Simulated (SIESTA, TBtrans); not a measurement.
# 1 layer of Al in Ir(111), on the host's in-plane sites: electron transport, first of a series

Aim: the trend of the conductance over a series that starts from 1 layer of Al in Ir(111), on the host's in-plane sites. The current runs along the third cell vector; the first and last atoms are layers of the leads.

Calculated with SIESTA 5.4.2 and TBtrans 5.4.2; PBE, numerical atomic orbitals (DZP), PseudoDojo norm-conserving files converted to PSML; Green functions with half-infinite leads, in the first sound run; inputs show where later runs differ.

**1. The starting structure**

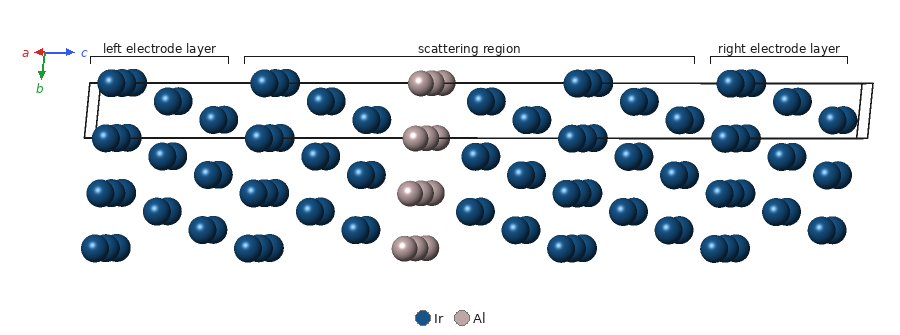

The cell as given, from the side, with the c axis across the page (iridium blue, aluminium light grey). 2×3×1 cells are drawn. Some periodic images of atoms are drawn too.

The cell holds 15 atoms: 14 Ir and 1 Al. Cell: a = 2.737 Å, b = 2.737 Å, c = 33.823 Å, α = 90.0°, β = 90.0°, γ = 60.0°. Regions: left electrode layer, 3 atoms (3 Ir); scattering region, 9 atoms (8 Ir and 1 Al); right electrode layer, 3 atoms (3 Ir). The structure's axis is c.

Coordinates:

```xyz
15
Lattice="2.7365 0.0000 0.0000 1.3683 2.3699 0.0000 0.0000 0.0000 33.8228" Properties=species:S:1:pos:R:3 pbc="T T T"
Ir    0.0000    0.0000    1.1172
Ir    1.3683    0.7900    3.3515
Ir    2.7365    1.5799    5.5859
Ir    0.0000    0.0000    7.8202
Ir    1.3683    0.7900   10.0546
Ir    2.7365    1.5799   12.2889
Al    0.0000    0.0000   14.6770
Ir    1.3683    0.7900   17.0652
Ir    2.7365    1.5799   19.2995
Ir    0.0000    0.0000   21.5339
Ir    1.3683    0.7900   23.7682
Ir    2.7365    1.5799   26.0025
Ir    0.0000    0.0000   28.2369
Ir    1.3683    0.7900   30.4712
Ir    2.7365    1.5799   32.7056
```

**2. One principal layer of the lead**

The half-infinite leads enter through self-energies, which come from the Hamiltonian of one bulk principal layer. This run also gives the lead's Fermi level, to which the junction is matched.

Input file ELEC.fdf:

```
SystemLabel ELEC
NumberOfAtoms 3
NumberOfSpecies 2
%block ChemicalSpeciesLabel
  1 77 Ir
  2 13 Al
%endblock ChemicalSpeciesLabel
LatticeConstant 1.0 Ang
%block LatticeVectors
  2.736503 0.000000 0.000000
  1.368252 2.369881 0.000000
  0.000000 0.000000 6.703037
%endblock LatticeVectors
AtomicCoordinatesFormat Ang
%block AtomicCoordinatesAndAtomicSpecies
  0.000000 0.000000 1.117173 1
  1.368252 0.789960 3.351518 1
  2.736503 1.579921 5.585864 1
%endblock AtomicCoordinatesAndAtomicSpecies
XC.Functional GGA
XC.Authors PBE
PAO.BasisSize DZP
PAO.EnergyShift 0.01 Ry
PAO.SplitNorm 0.15
Mesh.Cutoff 300 Ry
ElectronicTemperature 300 K
Spin non-polarized
MaxSCFIterations 200
SCF.MustConverge true
SCF.DM.Tolerance 0.0001
SCF.H.Tolerance 0.001 eV
SCF.Mixer.Method Pulay
SCF.Mixer.Weight 0.05
SCF.Mixer.History 10
WriteMullikenPop 1
%block kgrid.MonkhorstPack
  10 0 0 0.0
  0 10 0 0.0
  0 0 14 0.0
%endblock kgrid.MonkhorstPack
Diag.ParallelOverK true
TS.HS.Save true
TS.DE.Save true
```

On the command line:

```sh
$ OMP_NUM_THREADS=1 mpirun -n 4 siesta ELEC.fdf > s0.lead.out
```

Log:

```text
[set-up: chosen lines alone; mixer, timer, moment and ruler lines and repeats of a warning are left out throughout]
                           *  WELCOME TO SIESTA  *
reinit: Reading from file ELEC.fdf
reinit: System Label: ELEC
Semicore shell(s) with  8 electrons included in the valence for Ir
%block PAO.Basis                 # Define Basis set
# WARNING: This information might be incomplete!
Ir                    5                    # Species label, number of l-shells
 n=5   0   1                         # n, l, Nzeta
   2.552
   1.000
 n=6   0   2                         # n, l, Nzeta
   5.960      4.325
   1.000      1.000
 n=5   1   1                         # n, l, Nzeta
   3.009
   1.000
 n=6   1   1                         # n, l, Nzeta
   5.960
   1.000
 n=5   2   2                         # n, l, Nzeta
   4.830      3.273
   1.000      1.000
Al                    2                    # Species label, number of l-shells
 n=3   0   2                         # n, l, Nzeta
   6.130      4.449
   1.000      1.000
 n=3   1   2 P   1                   # n, l, Nzeta, Polarization, NzetaPol
   7.969      5.883
   1.000      1.000
%endblock PAO.Basis
siesta: System type = bulk
initatomlists: Number of atoms, orbitals, and projectors:      3    57    96
redata: Spin configuration                          = none
redata: Mesh Cutoff                                 =   300.0000 Ry
redata: Max. number of SCF Iter                     =      200
Total number of electrons:    51.000000
siesta: k-grid: Number of k-points = 760
Attempting to read DM from file... Failed...
InitMesh: MESH = 30 x 30 x 72 = 64800
InitMesh: Mesh cutoff (required, used) =   300.000   318.877 Ry
[...]
iscf     Eharris(eV)        E_KS(eV)     FreeEng(eV)     dDmax    Ef(eV) dHmax(eV)
   scf:    1    -9450.890556    -9392.293867    -9392.298752  1.847895  0.755101  8.622790
   scf:    2    -9394.086833    -9393.201112    -9393.206111  0.062303  0.562540  7.822397
   scf:    3    -9399.392249    -9397.331845    -9397.338547  0.584366 -1.341195  0.091643
   scf:    4    -9397.335403    -9397.334639    -9397.341278  0.014755 -1.286039  0.225988
   scf:    5    -9397.340208    -9397.337570    -9397.344208  0.020800 -1.313720  0.012367
   scf:    6    -9397.337230    -9397.337438    -9397.344041  0.002280 -1.304071  0.050245
   scf:    7    -9397.337673    -9397.337591    -9397.344213  0.003571 -1.316808  0.007224
   scf:    8    -9397.337596    -9397.337593    -9397.344212  0.000196 -1.317236  0.006413
   scf:    9    -9397.337593    -9397.337593    -9397.344214  0.000697 -1.319376  0.000790
mix: Pulay -- inversion failed, > SVD [rank/size] 4 / 8
   scf:   10    -9397.337593    -9397.337593    -9397.344214  0.000107 -1.318980  0.002190
   scf:   11    -9397.337593    -9397.337593    -9397.344214  0.000058 -1.319153  0.001757
   scf:   12    -9397.337593    -9397.337593    -9397.344214  0.000137 -1.319542  0.000893
   scf:   13    -9397.337592    -9397.337593    -9397.344214  0.000099 -1.319856  0.000010
SCF Convergence by DM+H criterion
max |DM_out - DM_in|         :     0.0000986492
max |H_out - H_in|      (eV) :     0.0000102170
SCF cycle converged after 13 iterations
[...]
siesta: E_KS(eV) =            -9397.3376
[...]
Max    0.000011    constrained
[...]
siesta: Final energy (eV):
siesta:  Band Struct. =   -1629.778564
siesta:       Kinetic =    2622.055575
siesta:       Hartree =    1211.945550
siesta:         Edftu =       0.000000
siesta:       Eso     =       0.000000
siesta:    Ext. field =       0.000000
siesta:         Exch. =   -1671.471693
siesta:         Corr. =    -111.625447
siesta:     Bulk bias =       0.000000
siesta:   Exch.-corr. =   -1783.097141
siesta:  Ion-electron =   -5404.592903
siesta:       Ion-ion =   -6043.648674
siesta:       Ekinion =       0.000000
siesta: D3 dispersion =       0.000000
siesta:         Total =   -9397.337593
siesta:         Fermi =      -1.319856
[...]
WARNING: BASIS_ENTHALPY and BASIS_HARRIS_ENTHALPY files are deprecated. They will be removed in future releases.
[...]
Mulliken Atomic Populations:
Atom #   charge [q] valence [e]  Species
     1     0.000000   17.000000  Ir
     2    -0.000000   17.000000  Ir
     3     0.000000   17.000000  Ir
--------------------
 Total     0.000000
[...]
Job completed
Job completed
```

Run time: 16 s. Hardware: 4 MPI ranks of Arm Neoverse V1, shared host; peak memory 0.68 GiB.

Numbers from this step:

```
free energy                                    : -9397.3442 eV
Fermi energy                                   : -1.320 eV
orbitals                                       : 57
largest coupling past the next principal layer : 0 eV
```

SIESTA lists orbital radii in bohr. The longest on the lead's atoms, 5.96 bohr, is 3.15 Å, so two such orbitals overlap up to 6.31 Å; the nearest atoms of layers two apart are 9.08 Å apart. The projectors of the pseudopotentials let the Hamiltonian reach a little farther than the overlap.

A principal layer may touch only the next one. The stored Hamiltonian has no element past the next layer.

**3. The junction at zero bias, 15 atoms, case layers 1**

This step: PBE, numerical atomic orbitals (DZP), PseudoDojo norm-conserving files converted to PSML; periodic run of the junction (SIESTA 5.4.2).

The junction runs as a periodic cell, and its Hamiltonian is saved for the transmission.

Input file DEV.fdf:

```
SystemLabel DEV
NumberOfAtoms 15
NumberOfSpecies 2
%block ChemicalSpeciesLabel
  1 77 Ir
  2 13 Al
%endblock ChemicalSpeciesLabel
LatticeConstant 1.0 Ang
%block LatticeVectors
  2.736503 0.000000 0.000000
  1.368252 2.369881 0.000000
  0.000000 0.000000 33.822756
%endblock LatticeVectors
AtomicCoordinatesFormat Ang
%block AtomicCoordinatesAndAtomicSpecies
  0.000000 0.000000 1.117173 1
  1.368252 0.789960 3.351518 1
  2.736503 1.579921 5.585864 1
  0.000000 0.000000 7.820209 1
  1.368252 0.789960 10.054555 1
  2.736503 1.579921 12.288900 1
  0.000000 0.000000 14.677032 2
  1.368252 0.789960 17.065164 1
  2.736503 1.579921 19.299510 1
  0.000000 0.000000 21.533855 1
  1.368252 0.789960 23.768201 1
  2.736503 1.579921 26.002546 1
  0.000000 0.000000 28.236892 1
  1.368252 0.789960 30.471237 1
  2.736503 1.579921 32.705583 1
%endblock AtomicCoordinatesAndAtomicSpecies
XC.Functional GGA
XC.Authors PBE
PAO.BasisSize DZP
PAO.EnergyShift 0.01 Ry
PAO.SplitNorm 0.15
Mesh.Cutoff 300 Ry
ElectronicTemperature 300 K
Spin non-polarized
MaxSCFIterations 200
SCF.MustConverge true
SCF.DM.Tolerance 0.0001
SCF.H.Tolerance 0.001 eV
SCF.Mixer.Method Pulay
SCF.Mixer.Weight 0.05
SCF.Mixer.History 10
WriteMullikenPop 1
%block kgrid.MonkhorstPack
  10 0 0 0.0
  0 10 0 0.0
  0 0 2 0.0
%endblock kgrid.MonkhorstPack
%block TS.Elecs
  Left
  Right
%endblock TS.Elecs
%block TS.Elec.Left
  HS ELEC.TSHS
  DM-init bulk
  chemical-potential Left
  semi-inf-direction -A3
  electrode-position 1
  bulk true
  Eta 0.0001 eV
  Out-of-core true
  tbt.Out-of-core false
%endblock TS.Elec.Left
%block TS.Elec.Right
  HS ELEC.TSHS
  DM-init bulk
  chemical-potential Right
  semi-inf-direction +A3
  electrode-position end -1
  bulk true
  Eta 0.0001 eV
  Out-of-core true
  tbt.Out-of-core false
%endblock TS.Elec.Right
%block TS.ChemPots
  Left
  Right
%endblock TS.ChemPots
%block TS.ChemPot.Left
  mu V/2
  contour.eq
    begin
      C-Left
      T-Left
    end
%endblock TS.ChemPot.Left
%block TS.Contour.C-Left
  part circle
  from -120.0 eV + V/2 to -10 kT + V/2
  points 40
  method g-legendre
%endblock TS.Contour.C-Left
%block TS.Contour.T-Left
  part tail
  from prev to inf
  points 10
  method g-fermi
%endblock TS.Contour.T-Left
%block TS.ChemPot.Right
  mu -V/2
  contour.eq
    begin
      C-Right
      T-Right
    end
%endblock TS.ChemPot.Right
%block TS.Contour.C-Right
  part circle
  from -120.0 eV - V/2 to -10 kT - V/2
  points 40
  method g-legendre
%endblock TS.Contour.C-Right
%block TS.Contour.T-Right
  part tail
  from prev to inf
  points 10
  method g-fermi
%endblock TS.Contour.T-Right
TS.Elecs.Neglect.Principal true
TS.Contours.Eq.Pole 2.5 eV
%block TS.Contours.nEq
  neq
%endblock TS.Contours.nEq
%block TS.Contour.nEq.neq
  part line
  from -|V|/2 - 5 kT to |V|/2 + 5 kT
  delta 0.02 eV
  method mid-rule
%endblock TS.Contour.nEq.neq
Diag.ParallelOverK true
SaveElectrostaticPotential true
DM.UseSaveDM true
SolutionMethod diagon
TS.HS.Save true
```

On the command line:

```sh
$ OMP_NUM_THREADS=1 mpirun -n 4 siesta DEV.fdf > s0.scf0.out
```

Log:

```text
[set-up: chosen lines alone; mixer, timer, moment and ruler lines and repeats of a warning are left out throughout]
                           *  WELCOME TO SIESTA  *
reinit: Reading from file DEV.fdf
reinit: System Label: DEV
Semicore shell(s) with  8 electrons included in the valence for Ir
# WARNING: This information might be incomplete!
siesta: System type = bulk
initatomlists: Number of atoms, orbitals, and projectors:     15   279   466
redata: Spin configuration                          = none
redata: Mesh Cutoff                                 =   300.0000 Ry
redata: Max. number of SCF Iter                     =      200
Total number of electrons:   241.000000
siesta: k-grid: Number of k-points = 116
Attempting to read DM from file... Failed...
InitMesh: MESH = 30 x 30 x 360 = 324000
InitMesh: Mesh cutoff (required, used) =   300.000   313.104 Ry
[...]
iscf     Eharris(eV)        E_KS(eV)     FreeEng(eV)     dDmax    Ef(eV) dHmax(eV)
   scf:    1   -43459.549033   -43661.128680   -43661.153179  1.844135  0.482231176.851729
   scf:    2    21817.384807   -23227.242043   -23227.260175  2.014452  0.847435**********
   scf:    3   -42070.582669   -43779.002088   -43779.034088  2.123974  0.156306103.960678
   scf:    4   -43839.390100   -43881.031645   -43881.058279  0.319966  0.154057 39.976987
   scf:    5   -43909.279224   -43899.093076   -43899.120028  0.113400 -0.024983 19.631692
   scf:    6   -43913.555874   -43907.613673   -43907.635412  0.098946 -0.332389  9.794468
   scf:    7   -43903.664182   -43907.391979   -43907.414977  0.058921 -0.481239 20.083996
   scf:    8   -43914.442383   -43913.176106   -43913.198636  0.150886 -0.867978 13.909950
   scf:    9   -43919.367273   -43917.297297   -43917.320646  0.184067 -1.329504  3.196127
   scf:   10   -43917.618607   -43917.575926   -43917.599532  0.035728 -1.415146  2.997481
   scf:   11   -43917.819460   -43917.886631   -43917.911322  0.079072 -1.599510  3.436996
   scf:   12   -43917.959910   -43917.985918   -43918.010478  0.007252 -1.599705  0.600181
   scf:   13   -43917.989954   -43917.990111   -43918.014695  0.002471 -1.600797  0.310417
   scf:   14   -43917.992150   -43917.991624   -43918.016220  0.002419 -1.601602  0.432166
   scf:   15   -43917.996325   -43917.994589   -43918.019183  0.001463 -1.601609  0.117028
   scf:   16   -43918.002784   -43917.998933   -43918.023574  0.003442 -1.600724  0.079474
   scf:   17   -43918.000714   -43917.999917   -43918.024559  0.001175 -1.599194  0.090898
   scf:   18   -43918.000872   -43918.000501   -43918.025176  0.001676 -1.599086  0.081513
   scf:   19   -43918.000598   -43918.000569   -43918.025245  0.000243 -1.599269  0.035837
   scf:   20   -43918.000761   -43918.000670   -43918.025344  0.000526 -1.599330  0.022685
   scf:   21   -43918.001222   -43918.000966   -43918.025643  0.002886 -1.600114  0.016342
   scf:   22   -43918.000933   -43918.000958   -43918.025634  0.000231 -1.600115  0.024933
   scf:   23   -43918.001023   -43918.000994   -43918.025672  0.000812 -1.600272  0.007074
   scf:   24   -43918.001007   -43918.001000   -43918.025678  0.000118 -1.600230  0.005713
   scf:   25   -43918.001010   -43918.001005   -43918.025683  0.000128 -1.600186  0.003698
   scf:   26   -43918.001013   -43918.001009   -43918.025687  0.000212 -1.600174  0.003152
   scf:   27   -43918.001011   -43918.001011   -43918.025688  0.000119 -1.600189  0.002105
   scf:   28   -43918.001010   -43918.001010   -43918.025688  0.000036 -1.600236  0.000775
SCF Convergence by DM+H criterion
max |DM_out - DM_in|         :     0.0000360922
max |H_out - H_in|      (eV) :     0.0007749421
SCF cycle converged after 28 iterations
[...]
siesta: E_KS(eV) =           -43918.0010
[...]
Max    1.765420    constrained
[...]
siesta: Final energy (eV):
siesta:  Band Struct. =   -7683.457543
siesta:       Kinetic =   12259.402964
siesta:       Hartree =   14919.981011
siesta:         Edftu =       0.000000
siesta:       Eso     =       0.000000
siesta:    Ext. field =       0.000000
siesta:         Exch. =   -7825.417339
siesta:         Corr. =    -525.011176
siesta:     Bulk bias =       0.000000
siesta:   Exch.-corr. =   -8350.428514
siesta:  Ion-electron =  -43821.598441
siesta:       Ion-ion =  -18925.358030
siesta:       Ekinion =       0.000000
siesta: D3 dispersion =       0.000000
siesta:         Total =  -43918.001010
siesta:         Fermi =      -1.600236
siesta: Atomic forces (eV/Ang):
siesta:      1   -0.000001   -0.000001    0.010083
siesta:      2   -0.000003    0.000000    0.000939
siesta:      3    0.000002   -0.000001    0.019879
siesta:      4    0.000002    0.000001    0.106504
siesta:      5    0.000001    0.000005   -0.085884
siesta:      6   -0.000017   -0.000012    1.765420
siesta:      7   -0.000000   -0.000000    0.003099
siesta:      8    0.000018    0.000012   -1.756601
siesta:      9   -0.000002   -0.000003    0.087034
siesta:     10   -0.000002   -0.000001   -0.133217
siesta:     11   -0.000003    0.000002   -0.026485
siesta:     12    0.000004   -0.000001    0.025312
siesta:     13    0.000001    0.000000   -0.005551
siesta:     14   -0.000001    0.000002    0.026435
siesta:     15    0.000002   -0.000002   -0.042979
siesta: ----------------------------------------
siesta:    Tot   -0.000000    0.000000   -0.006012
[...]
WARNING: BASIS_ENTHALPY and BASIS_HARRIS_ENTHALPY files are deprecated. They will be removed in future releases.
[...]
Mulliken Atomic Populations:
Atom #   charge [q] valence [e]  Species
     1    -0.000241   17.000241  Ir
     2     0.000154   16.999846  Ir
     3    -0.000769   17.000769  Ir
     4    -0.000932   17.000932  Ir
     5    -0.054355   17.054355  Ir
     6     0.324214   16.675786  Ir
     7    -0.536488    3.536488  Al
     8     0.324297   16.675703  Ir
     9    -0.054520   17.054520  Ir
    10    -0.000913   17.000913  Ir
    11    -0.000684   17.000684  Ir
    12     0.000174   16.999826  Ir
    13    -0.000314   17.000314  Ir
    14     0.000148   16.999852  Ir
    15     0.000228   16.999772  Ir
--------------------
 Total    -0.000000
[...]
Job completed
Job completed
```

Wall time 1.8 min (4 MPI ranks); peak memory 1 GiB.

Numbers from this step:

| Property | Result |
| --- | --- |
| free energy | -43918.0257 eV |
| Fermi energy | -1.600 eV |
| orbitals | 279 |
| lead step | -0.01192 eV |

This run is periodic; the leads' self-energies come in only at the next step. Counted from each run's Fermi level, the end layer's on-site energies lie 0.012 eV from those of the bulk electrode, a small step on average. The largest force on an atom between the electrode layers is 1.8 eV/Å, so this geometry lies well off its minimum at this level.

(Part 1 of 3 ends here.)

[Logs are printed without paths, hosts, clocks, repeated set-up lines and the standing remarks that a program may print on its own settings, such as how far it seeks lower states.]

[Hosts, paths, dates, database ids (printed as entryN), source tags and the programs' standing remarks are cut or masked in the printed files.]

[The hand estimate by Mott's formula is printed only where it lies within 25 % of the full integral.]
